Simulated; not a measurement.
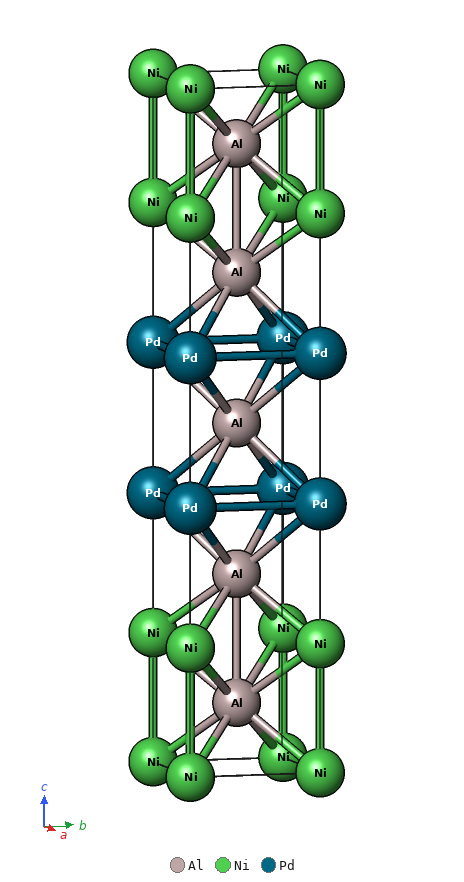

The crystal in a ball-and-stick representation, seen slightly off an axis. The lines enclose the conventional unit cell; boundary atoms appear with their images. Cell: a = 2.94 Å, b = 2.94 Å, c = 15.11 Å, α = 90.00°, β = 90.00°, γ = 90.00°.

It goes back to a structure type filled with these elements by a generator (whether the compound takes this form wasn't checked). Earlier steps of the study, as a rule a relaxation of our own, may have changed the cell and positions, so they can lie some per cent off the listed ones. The program was used for an electronic-structure calculation on it.

### State composition, symmetry and coordination.

The compound is Al5Ni3Pd2. The symmetry is that of P4/mmm (No. 123), on a primitive tetragonal lattice. One cell contains 5 Al, 3 Ni, 2 Pd, 10 atoms in all. Neighbours within bonding distance: Al 8 to 10 (mean 9.2), Ni 9 to 10 (mean 9.3) and Pd 12.

All computed values are from the program, DFT PBE, scalar-relativistic, plane waves, PAW. Settings: a kinetic-energy cutoff of 420 eV, Brillouin-zone sampling on a 14×14×4 mesh, Gaussian smearing of 0.1 eV, no spin polarisation (a spin-restricted run, not always the ground state).

### Classify it as metallic or gapped, with the value.

A metal: bands cross the Fermi level.

### List the Bader charges.

Al +1.63 to +1.68 e; Ni -1.66 to -1.61 e; Pd -1.63 e.

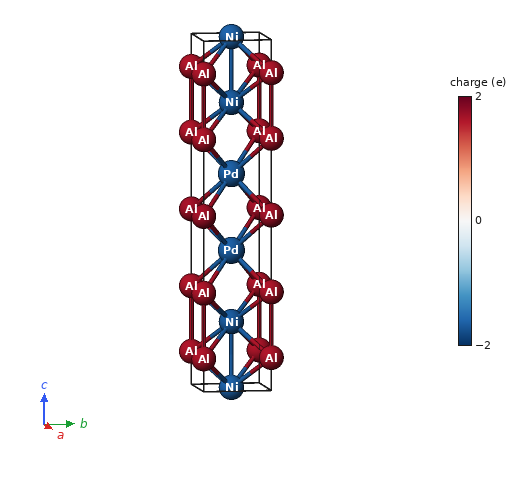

The atoms coloured by those charges. The run's cell of 10 atoms is drawn, so axes and origin can differ from the first picture.

### Has the structure come to rest?

Yes. All forces vanish to within 0.01 eV/Å. The pressure is 0.0 GPa, close to zero.

Run time: a run of the PBE single point behind this (10 atoms in its input) took 73 s of wall time on 4 threads of Arm Neoverse V1, with a peak memory of 1.3 GiB. The command was `dft run input.yaml --threads 4 --pin off --max-ram 8192MiB --backend cpu --events-out ev --progress --plain --runs-dir out`. The host was shared, and the program was a development build.
